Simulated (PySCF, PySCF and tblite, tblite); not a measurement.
# C₆H₈FN: conformers and averaged spectra

Aim: find the conformers of C₆H₈FN (`C=C1CN=CC[C@H]1F`), weigh them, and average their properties.

Programs: PySCF 2.14.0 with density-fitted response routines of our own, and tblite 0.8.0. All values are computed, except where a source is named. Atoms count from 0 throughout.

## (1) The molecule as given

16 atoms, charge 0, multiplicity 1; geometry from: MMFF94s geometry.

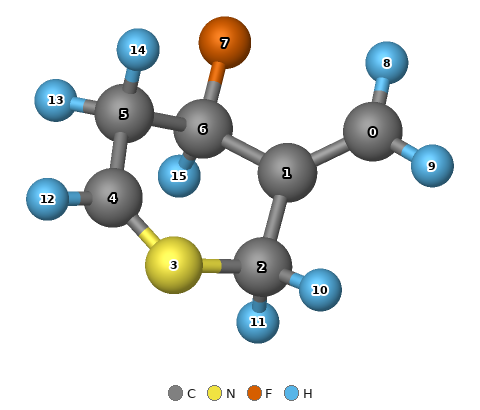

The starting geometry (carbon grey, nitrogen yellow, fluorine orange, hydrogen blue), atoms numbered.

## (2) GFN2-xTB relaxation, conformer 1

Job settings and geometry (Å):

```
{"job": {"xc": "GFN2-xTB", "basis": "xTB", "kind": "relax"}, "charge": 0, "multiplicity": 1}
C     -1.491600     1.552100    -0.103900
C     -0.808700     0.436700     0.128300
C     -1.162200    -0.910500    -0.421300
N     -0.034000    -1.609000    -1.019200
C      1.171400    -1.254100    -0.744700
C      1.579500    -0.103500     0.113100
C      0.438900     0.381600     0.966700
F      0.773000     1.606100     1.480600
H     -1.186100     2.505100     0.318600
H     -2.394600     1.550600    -0.719900
H     -1.944200    -0.803500    -1.199400
H     -1.603900    -1.533300     0.370600
H      1.987800    -1.805600    -1.228800
H      2.428300    -0.418400     0.741900
H      1.961000     0.704200    -0.530200
H      0.277500    -0.289700     1.836200
```

Command:

```sh
> OMP_NUM_THREADS=1 python ens_run.py task.json out
```

This one command runs the whole study; its stages follow in the order run.

The program printed:

```text
step      E/eV     max force
  0    -667.74030    2.048
  1    -667.78300    1.873
  2    -667.81339    0.313
  3    -667.82136    0.263
  4    -667.83083    0.181
  5    -667.83343    0.142
  6    -667.83594    0.143
  7    -667.83727    0.116
  8    -667.83800    0.055
  9    -667.83822    0.037
 10    -667.83822    0.037
 11    -667.83830    0.029
 12    -667.83855    0.041
 13    -667.83862    0.038
 14    -667.83873    0.041
 15    -667.83895    0.036
 16    -667.83905    0.028
 17    -667.83925    0.042
 18    -667.83945    0.055
 19    -667.83967    0.040
 20    -667.83983    0.026
 21    -667.83993    0.024
 22    -667.84001    0.026
 23    -667.84011    0.033
 24    -667.84025    0.041
 25    -667.84042    0.034
 26    -667.84058    0.034
 27    -667.84073    0.034
 28    -667.84090    0.037
 29    -667.84114    0.041
 30    -667.84142    0.039
 31    -667.84170    0.042
 32    -667.84194    0.043
 33    -667.84217    0.041
 34    -667.84239    0.039
 35    -667.84255    0.024
 36    -667.84264    0.023
 37    -667.84269    0.021
 38    -667.84273    0.017
 39    -667.84278    0.015
 40    -667.84282    0.014
 41    -667.84286    0.012
 42    -667.84288    0.010
 43    -667.84290    0.009
 44    -667.84291    0.008
 45    -667.84292    0.009
 46    -667.84293    0.009
 47    -667.84295    0.009
 48    -667.84296    0.008
 49    -667.84297    0.007
 50    -667.84297    0.007
 51    -667.84298    0.007
 52    -667.84299    0.005
 53    -667.84299    0.005
 54    -667.84300    0.005
 55    -667.84300    0.007
 56    -667.84301    0.008
 57    -667.84302    0.008
 58    -667.84303    0.007
 59    -667.84304    0.009
 60    -667.84305    0.011
 61    -667.84307    0.013
 62    -667.84309    0.011
 63    -667.84311    0.005
 64    -667.84311    0.006
 65    -667.84312    0.004
 66    -667.84312    0.005
 67    -667.84312    0.003
```

Gain 0.103 eV; displacement 0.08 Å root mean square.

GFN2-xTB relaxation, conformer 2:

Job settings and geometry (Å):

```
{"job": {"xc": "GFN2-xTB", "basis": "xTB", "kind": "relax"}, "charge": 0, "multiplicity": 1}
C     -1.365300    -0.672200     1.556000
C     -0.759800    -0.359600     0.394800
C     -0.231900    -1.392200    -0.555600
N      1.155200    -1.155800    -0.938400
C      1.670700     0.006900    -0.799400
C      1.000700     1.229200    -0.243600
C     -0.479200     1.035300    -0.053600
F     -1.099700     1.275000    -1.234100
H     -1.726300     0.096700     2.235800
H     -1.548300    -1.703000     1.853400
H     -0.857900    -1.386900    -1.469000
H     -0.323300    -2.397000    -0.127400
H      2.721700     0.136200    -1.094800
H      1.502900     1.442900     0.711700
H      1.201000     2.076300    -0.915300
H     -0.867900     1.777200     0.667900
```

The program printed:

```text
step      E/eV     max force
  0    -667.67400    1.762
  1    -667.73321    1.527
  2    -667.76522    0.279
  3    -667.77133    0.253
  4    -667.78011    0.274
  5    -667.78394    0.186
  6    -667.78656    0.119
  7    -667.78766    0.071
  8    -667.78819    0.058
  9    -667.78847    0.031
 10    -667.78847    0.031
 11    -667.78855    0.027
 12    -667.78867    0.031
 13    -667.78875    0.022
 14    -667.78887    0.026
 15    -667.78895    0.026
 16    -667.78903    0.025
 17    -667.78913    0.026
 18    -667.78925    0.036
 19    -667.78938    0.029
 20    -667.78950    0.032
 21    -667.78962    0.031
 22    -667.78975    0.032
 23    -667.78989    0.033
 24    -667.79005    0.034
 25    -667.79026    0.050
 26    -667.79050    0.046
 27    -667.79071    0.042
 28    -667.79086    0.040
 29    -667.79101    0.031
 30    -667.79118    0.042
 31    -667.79139    0.043
 32    -667.79157    0.037
 33    -667.79172    0.034
 34    -667.79187    0.031
 35    -667.79204    0.041
 36    -667.79221    0.036
 37    -667.79233    0.022
 38    -667.79241    0.017
 39    -667.79247    0.022
 40    -667.79252    0.024
 41    -667.79257    0.015
 42    -667.79260    0.010
 43    -667.79262    0.010
 44    -667.79264    0.010
 45    -667.79265    0.008
 46    -667.79266    0.008
 47    -667.79267    0.008
 48    -667.79267    0.006
 49    -667.79268    0.005
 50    -667.79268    0.005
 51    -667.79269    0.004
 52    -667.79269    0.004
```

The energy fell by 0.119 eV, and the atoms moved 0.08 Å (root mean square).

## (3) GFN2-xTB relaxation, conformer 3

Job settings and geometry (Å):

```
{"job": {"xc": "GFN2-xTB", "basis": "xTB", "kind": "relax"}, "charge": 0, "multiplicity": 1}
C     -2.123600    -0.515800    -0.481500
C     -0.862600    -0.090200    -0.407900
C     -0.468200     1.349300    -0.309100
N      0.294100     1.607600     0.899200
C      1.219000     0.737700     1.172300
C      1.553700    -0.423800     0.277800
C      0.301700    -1.044100    -0.304200
F     -0.025800    -2.111900     0.487700
H     -2.369300    -1.575400    -0.497200
H     -2.965700     0.185800    -0.506500
H     -1.371100     1.989000    -0.289400
H      0.098500     1.650500    -1.192000
H      1.845900     0.890900     2.066600
H      2.218000    -0.043900    -0.514500
H      2.119500    -1.147500     0.867900
H      0.528200    -1.449300    -1.280800
```

The program printed:

```text
step      E/eV     max force
  0    -667.56983    2.601
  1    -667.63882    2.295
  2    -667.68233    0.334
  3    -667.68931    0.274
  4    -667.69851    0.248
  5    -667.70268    0.202
  6    -667.70520    0.143
  7    -667.70633    0.113
  8    -667.70709    0.070
  9    -667.70755    0.047
 10    -667.70770    0.039
 11    -667.70770    0.039
 12    -667.70776    0.034
 13    -667.70790    0.039
 14    -667.70794    0.033
 15    -667.70798    0.033
 16    -667.70808    0.018
 17    -667.70810    0.014
 18    -667.70813    0.017
 19    -667.70815    0.016
 20    -667.70816    0.009
 21    -667.70817    0.009
 22    -667.70818    0.008
 23    -667.70819    0.011
 24    -667.70821    0.014
 25    -667.70824    0.021
 26    -667.70828    0.025
 27    -667.70835    0.023
 28    -667.70843    0.024
 29    -667.70852    0.022
 30    -667.70862    0.027
 31    -667.70874    0.031
 32    -667.70892    0.035
 33    -667.70916    0.041
 34    -667.70939    0.038
 35    -667.70957    0.044
 36    -667.70975    0.037
 37    -667.70995    0.033
 38    -667.71018    0.036
 39    -667.71042    0.035
 40    -667.71062    0.036
 41    -667.71079    0.035
 42    -667.71096    0.043
 43    -667.71112    0.047
 44    -667.71120    0.070
 45    -667.71139    0.031
 46    -667.71149    0.020
 47    -667.71157    0.027
 48    -667.71164    0.027
 49    -667.71170    0.020
 50    -667.71175    0.017
 51    -667.71178    0.016
 52    -667.71182    0.018
 53    -667.71186    0.016
 54    -667.71190    0.016
 55    -667.71193    0.018
 56    -667.71197    0.016
 57    -667.71202    0.016
 58    -667.71206    0.016
 59    -667.71211    0.018
 60    -667.71216    0.019
 61    -667.71222    0.018
 62    -667.71228    0.017
 63    -667.71233    0.016
 64    -667.71236    0.018
 65    -667.71239    0.017
 66    -667.71242    0.017
 67    -667.71246    0.013
 68    -667.71249    0.012
 69    -667.71251    0.010
 70    -667.71253    0.011
 71    -667.71256    0.014
 72    -667.71260    0.020
 73    -667.71264    0.020
 74    -667.71266    0.013
 75    -667.71268    0.010
 76    -667.71269    0.007
 77    -667.71269    0.005
 78    -667.71270    0.004
 79    -667.71270    0.004
 80    -667.71270    0.004
 81    -667.71270    0.005
 82    -667.71271    0.004
 83    -667.71271    0.004
```

The energy fell by 0.143 eV, and the atoms moved 0.18 Å (root mean square).

## (4) Shieldings, conformer 1: KT3/pcSseg-1 in dimethylsulfoxide

Job settings and geometry (Å):

```
{"job": {"xc": "KT3", "basis": "pcSseg-1", "solvent": "dimethylsulfoxide", "kind": "nmr", "pop": true}, "charge": 0, "multiplicity": 1}
C     -1.501435     1.552909    -0.064833
C     -0.808311     0.448220     0.145986
C     -1.144823    -0.890381    -0.458230
N     -0.024901    -1.648605    -0.946441
C      1.153574    -1.292268    -0.710846
C      1.594989    -0.095346     0.083833
C      0.447243     0.390497     0.969801
F      0.767530     1.618844     1.513168
H     -1.218150     2.488849     0.384770
H     -2.382553     1.555310    -0.683058
H     -1.836438    -0.769487    -1.296775
H     -1.649825    -1.523135     0.283251
H      1.940028    -1.909640    -1.130407
H      2.476016    -0.335657     0.681843
H      1.869629     0.707955    -0.607565
H      0.309830    -0.289121     1.824091
```

The program printed:

```text
coarse grid: 13624 points
cycle   1  E = -393.6515164976  dE =  9.800e-01  |g| = 7.248e-01  |ddm| = 3.710e+00
cycle   2  E = -393.4958284915  dE =  1.557e-01  |g| = 1.183e+00  |ddm| = 1.853e+00
cycle   3  E = -393.7437513714  dE = -2.479e-01  |g| = 2.093e-01  |ddm| = 1.269e+00
cycle   4  E = -393.7535260351  dE = -9.775e-03  |g| = 6.417e-02  |ddm| = 2.195e-01
cycle   5  E = -393.7543370231  dE = -8.110e-04  |g| = 2.616e-02  |ddm| = 7.069e-02
cycle   6  E = -393.7544713123  dE = -1.343e-04  |g| = 6.337e-03  |ddm| = 2.545e-02
cycle   7  E = -393.7544778131  dE = -6.501e-06  |g| = 3.197e-03  |ddm| = 7.469e-03
cycle   8  E = -393.7544804074  dE = -2.594e-06  |g| = 5.862e-04  |ddm| = 2.774e-03
final grid: 132824 points
cycle   9  E = -393.7823274565  dE = -2.519e-04  |g| = 2.293e-02  |ddm| = 7.074e-02
cycle  10  E = -393.7821499526  dE =  1.775e-04  |g| = 4.061e-02  |ddm| = 5.095e-02
cycle  11  E = -393.7824003544  dE = -2.504e-04  |g| = 3.050e-03  |ddm| = 3.547e-02
cycle  12  E = -393.7824025377  dE = -2.183e-06  |g| = 9.765e-04  |ddm| = 3.273e-03
cycle  13  E = -393.7824027562  dE = -2.185e-07  |g| = 2.371e-04  |ddm| = 9.337e-04
cycle  14  E = -393.7824027683  dE = -1.214e-08  |g| = 9.211e-05  |ddm| = 2.903e-04
cycle  15  E = -393.7824027700  dE = -1.627e-09  |g| = 3.900e-05  |ddm| = 9.402e-05
cycle  16  E = -393.7824027703  dE = -3.490e-10  |g| = 5.396e-06  |ddm| = 3.260e-05
converged SCF energy = -393.7824027703

GIAO shielding tensors (ppm)
atom      isotropic    diamagn.    paramagn.     s11        s22        s33       span
  0 C       85.603     250.345    -164.741     -4.051     90.528    170.333    174.384
  1 C       41.266     266.272    -225.005    -62.477     36.679    149.597    212.074
  2 C      122.263     246.785    -124.522    103.873    113.393    149.523     45.650
  3 N      -71.445     330.482    -401.927   -359.344    -96.159    241.169    600.513
  4 C       31.645     252.679    -221.034    -59.598     37.709    116.825    176.423
  5 C      140.181     253.703    -113.522    120.975    135.026    164.542     43.567
  6 C       93.496     244.455    -150.960     63.108     76.417    140.962     77.854
  7 F      378.611     474.841     -96.230    350.654    383.116    402.063     51.408
  8 H       26.424      31.659      -5.235     24.054     24.510     30.707      6.653
  9 H       26.471      30.689      -4.217     24.207     25.494     29.713      5.506
 10 H       26.952      30.274      -3.322     23.357     27.476     30.025      6.669
 11 H       26.765      28.885      -2.119     24.120     25.814     30.362      6.242
 12 H       24.182      28.408      -4.227     21.228     24.344     26.974      5.746
 13 H       28.622      29.762      -1.140     25.576     27.476     32.813      7.237
 14 H       29.090      31.164      -2.074     27.113     27.873     32.284      5.172
 15 H       25.983      30.356      -4.374     23.194     26.372     28.382      5.188
```

Wall time 21 s (1 thread of Arm Neoverse V2, shared host); peak memory 0.79 GiB.

This run: HOMO -5.87 eV, LUMO -1.10 eV; dipole 0.69 D.

The fields below are evaluated on a grid from the run's orbitals.

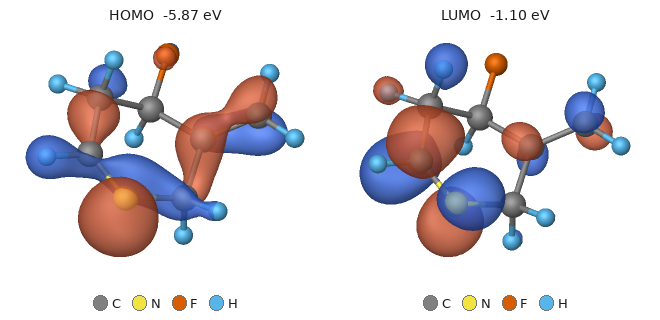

KT3/pcSseg-1 orbitals near the gap, drawn at the value that encloses 70 % of each; the two colours are the two signs.

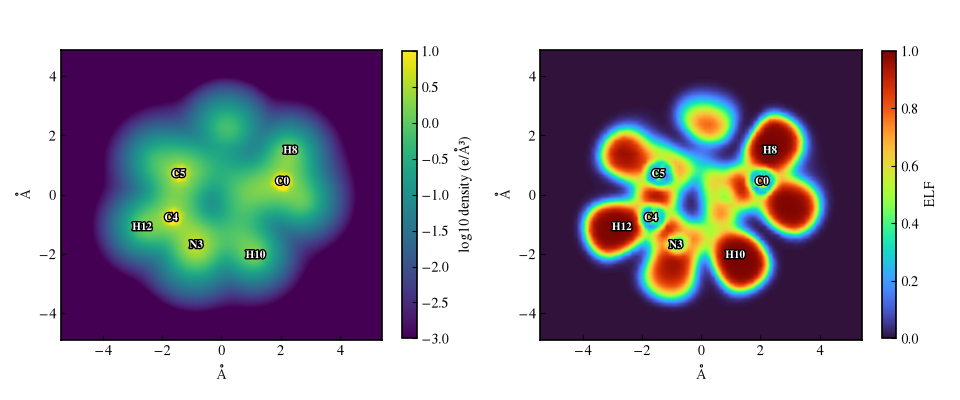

Density (left) and ELF (right) in a plane through or near 7 of the atoms.

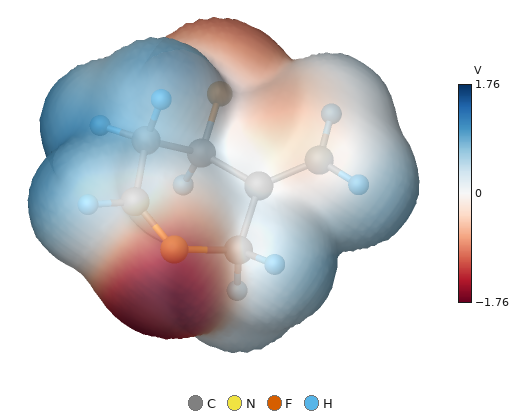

The potential that a unit positive charge feels on the 0.002 e/bohr³ surface, from -1.76 V near N3 to 1.13 V near H15.

## (5) Single-point energy, conformer 1: B3LYP/def2-SVP in dimethylsulfoxide

Changed since step 4:

```diff
@@ -1,2 +1,2 @@
-{"job": {"xc": "KT3", "basis": "pcSseg-1", "solvent": "dimethylsulfoxide", "kind": "nmr", "pop": true}, "charge": 0, "multiplicity": 1}
+{"job": {"xc": "B3LYP", "basis": "def2-SVP", "solvent": "dimethylsulfoxide", "kind": "sp"}, "charge": 0, "multiplicity": 1}
 C     -1.501435     1.552909    -0.064833
```

The program printed:

```text
coarse grid: 13624 points
cycle   1  E = -387.5851024727  dE =  1.076e+00  |g| = 5.921e-01  |ddm| = 4.351e+00
cycle   2  E = -387.5257325703  dE =  5.937e-02  |g| = 8.337e-01  |ddm| = 1.591e+00
cycle   3  E = -387.6529952428  dE = -1.273e-01  |g| = 1.178e-01  |ddm| = 9.516e-01
cycle   4  E = -387.6559578283  dE = -2.963e-03  |g| = 4.291e-02  |ddm| = 1.476e-01
cycle   5  E = -387.6563447797  dE = -3.870e-04  |g| = 1.392e-02  |ddm| = 4.724e-02
cycle   6  E = -387.6563816548  dE = -3.688e-05  |g| = 4.198e-03  |ddm| = 1.633e-02
cycle   7  E = -387.6563851250  dE = -3.470e-06  |g| = 1.178e-03  |ddm| = 4.952e-03
final grid: 132824 points
cycle   8  E = -387.7234629173  dE = -4.167e-05  |g| = 6.491e-03  |ddm| = 3.672e-02
cycle   9  E = -387.7234531471  dE =  9.770e-06  |g| = 9.576e-03  |ddm| = 1.720e-02
cycle  10  E = -387.7234725240  dE = -1.938e-05  |g| = 1.187e-03  |ddm| = 1.049e-02
cycle  11  E = -387.7234728593  dE = -3.353e-07  |g| = 2.298e-04  |ddm| = 1.221e-03
cycle  12  E = -387.7234728691  dE = -9.824e-09  |g| = 1.210e-04  |ddm| = 3.315e-04
cycle  13  E = -387.7234728719  dE = -2.810e-09  |g| = 2.373e-05  |ddm| = 1.280e-04
cycle  14  E = -387.7234728720  dE = -9.061e-11  |g| = 1.191e-05  |ddm| = 2.918e-05
converged SCF energy = -387.7234728720
```

It took 7.4 s on 1 thread of Arm Neoverse V2, shared host; peak memory 0.74 GiB.

This run: HOMO -6.71 eV, LUMO -0.11 eV; dipole 0.69 D.

## (6) Shieldings, conformer 2: KT3/pcSseg-1 in dimethylsulfoxide

Job settings and geometry (Å):

```
{"job": {"xc": "KT3", "basis": "pcSseg-1", "solvent": "dimethylsulfoxide", "kind": "nmr", "pop": false}, "charge": 0, "multiplicity": 1}
C     -1.385248    -0.644840     1.540625
C     -0.768230    -0.364936     0.405929
C     -0.213793    -1.394256    -0.537440
N      1.122791    -1.125549    -0.998775
C      1.644295     0.003846    -0.850026
C      1.032395     1.215552    -0.198833
C     -0.478211     1.041642    -0.039423
F     -1.081008     1.273466    -1.269250
H     -1.756489     0.128714     2.192173
H     -1.549171    -1.660744     1.856869
H     -0.844053    -1.450180    -1.434319
H     -0.206867    -2.387030    -0.079651
H      2.653643     0.125882    -1.227493
H      1.487795     1.356534     0.785033
H      1.240288     2.103747    -0.799685
H     -0.905735     1.787097     0.642856
```

The program printed:

```text
coarse grid: 13624 points
cycle   1  E = -393.6519307381  dE =  9.714e-01  |g| = 7.263e-01  |ddm| = 3.725e+00
cycle   2  E = -393.5043978660  dE =  1.475e-01  |g| = 1.174e+00  |ddm| = 1.765e+00
cycle   3  E = -393.7449874579  dE = -2.406e-01  |g| = 1.984e-01  |ddm| = 1.204e+00
cycle   4  E = -393.7534029602  dE = -8.416e-03  |g| = 6.672e-02  |ddm| = 2.105e-01
cycle   5  E = -393.7542752986  dE = -8.723e-04  |g| = 2.731e-02  |ddm| = 7.242e-02
cycle   6  E = -393.7544228729  dE = -1.476e-04  |g| = 6.338e-03  |ddm| = 2.635e-02
cycle   7  E = -393.7544306087  dE = -7.736e-06  |g| = 2.353e-03  |ddm| = 7.560e-03
final grid: 132824 points
cycle   8  E = -393.7823408650  dE = -2.538e-04  |g| = 2.209e-02  |ddm| = 6.746e-02
cycle   9  E = -393.7821729333  dE =  1.679e-04  |g| = 3.884e-02  |ddm| = 4.717e-02
cycle  10  E = -393.7824122548  dE = -2.393e-04  |g| = 2.174e-03  |ddm| = 3.239e-02
cycle  11  E = -393.7824131845  dE = -9.297e-07  |g| = 1.125e-03  |ddm| = 2.584e-03
cycle  12  E = -393.7824134775  dE = -2.930e-07  |g| = 2.692e-04  |ddm| = 1.098e-03
cycle  13  E = -393.7824134949  dE = -1.737e-08  |g| = 6.921e-05  |ddm| = 2.842e-04
cycle  14  E = -393.7824134957  dE = -8.016e-10  |g| = 3.632e-05  |ddm| = 7.590e-05
cycle  15  E = -393.7824134960  dE = -3.000e-10  |g| = 6.413e-06  |ddm| = 3.317e-05
converged SCF energy = -393.7824134960

GIAO shielding tensors (ppm)
atom      isotropic    diamagn.    paramagn.     s11        s22        s33       span
  0 C       77.401     251.756    -174.355    -10.294     90.229    152.269    162.563
  1 C       44.314     264.731    -220.417    -58.182     29.451    161.673    219.856
  2 C      128.163     245.947    -117.785    112.974    119.339    152.175     39.201
  3 N      -70.334     329.768    -400.101   -356.885    -94.878    240.762    597.647
  4 C       30.126     251.886    -221.760    -67.836     33.220    124.995    192.831
  5 C      139.961     254.133    -114.172    119.659    141.385    158.839     39.180
  6 C       92.877     243.259    -150.381     63.003     75.335    140.293     77.290
  7 F      358.373     477.181    -118.808    309.245    374.944    390.931     81.687
  8 H       26.414      31.418      -5.004     23.640     25.476     30.125      6.484
  9 H       26.468      30.733      -4.264     24.096     25.373     29.936      5.840
 10 H       26.666      28.831      -2.165     24.746     25.390     29.862      5.117
 11 H       27.107      30.116      -3.009     23.624     27.559     30.138      6.514
 12 H       23.998      28.471      -4.473     21.386     23.832     26.777      5.392
 13 H       28.883      30.876      -1.993     26.428     27.175     33.045      6.617
 14 H       28.791      29.706      -0.915     25.953     27.645     32.775      6.822
 15 H       26.232      31.808      -5.576     23.966     25.130     29.600      5.634
```

Wall time 15 s (1 thread of Arm Neoverse V2, shared host); peak memory 0.86 GiB.

Key values: HOMO -5.75 eV, LUMO -1.08 eV; dipole 3.05 D.

## (7) Single-point energy, conformer 2: B3LYP/def2-SVP in dimethylsulfoxide

Changed since step 6:

```diff
@@ -1,2 +1,2 @@
-{"job": {"xc": "KT3", "basis": "pcSseg-1", "solvent": "dimethylsulfoxide", "kind": "nmr", "pop": false}, "charge": 0, "multiplicity": 1}
+{"job": {"xc": "B3LYP", "basis": "def2-SVP", "solvent": "dimethylsulfoxide", "kind": "sp"}, "charge": 0, "multiplicity": 1}
 C     -1.385248    -0.644840     1.540625
```

The program printed:

```text
coarse grid: 13624 points
cycle   1  E = -387.5854781626  dE =  1.065e+00  |g| = 5.928e-01  |ddm| = 4.373e+00
cycle   2  E = -387.5318523356  dE =  5.363e-02  |g| = 8.209e-01  |ddm| = 1.530e+00
cycle   3  E = -387.6527813168  dE = -1.209e-01  |g| = 1.138e-01  |ddm| = 9.114e-01
cycle   4  E = -387.6554696009  dE = -2.688e-03  |g| = 4.349e-02  |ddm| = 1.431e-01
cycle   5  E = -387.6558621847  dE = -3.926e-04  |g| = 1.441e-02  |ddm| = 4.751e-02
cycle   6  E = -387.6559019034  dE = -3.972e-05  |g| = 4.183e-03  |ddm| = 1.663e-02
cycle   7  E = -387.6559054906  dE = -3.587e-06  |g| = 9.557e-04  |ddm| = 5.096e-03
final grid: 132824 points
cycle   8  E = -387.7230345009  dE = -3.874e-05  |g| = 6.881e-03  |ddm| = 2.908e-02
cycle   9  E = -387.7230247417  dE =  9.759e-06  |g| = 9.958e-03  |ddm| = 1.852e-02
cycle  10  E = -387.7230450112  dE = -2.027e-05  |g| = 1.134e-03  |ddm| = 1.097e-02
cycle  11  E = -387.7230453100  dE = -2.989e-07  |g| = 2.389e-04  |ddm| = 1.177e-03
cycle  12  E = -387.7230453209  dE = -1.086e-08  |g| = 1.264e-04  |ddm| = 3.350e-04
cycle  13  E = -387.7230453242  dE = -3.329e-09  |g| = 2.040e-05  |ddm| = 1.309e-04
cycle  14  E = -387.7230453243  dE = -6.037e-11  |g| = 1.210e-05  |ddm| = 2.744e-05
converged SCF energy = -387.7230453243
```

It took 7.7 s on 1 thread of Arm Neoverse V2, shared host; peak memory 0.74 GiB.

Key values: HOMO -6.59 eV, LUMO -0.11 eV; dipole 2.99 D.

[end of part 1 of 3]
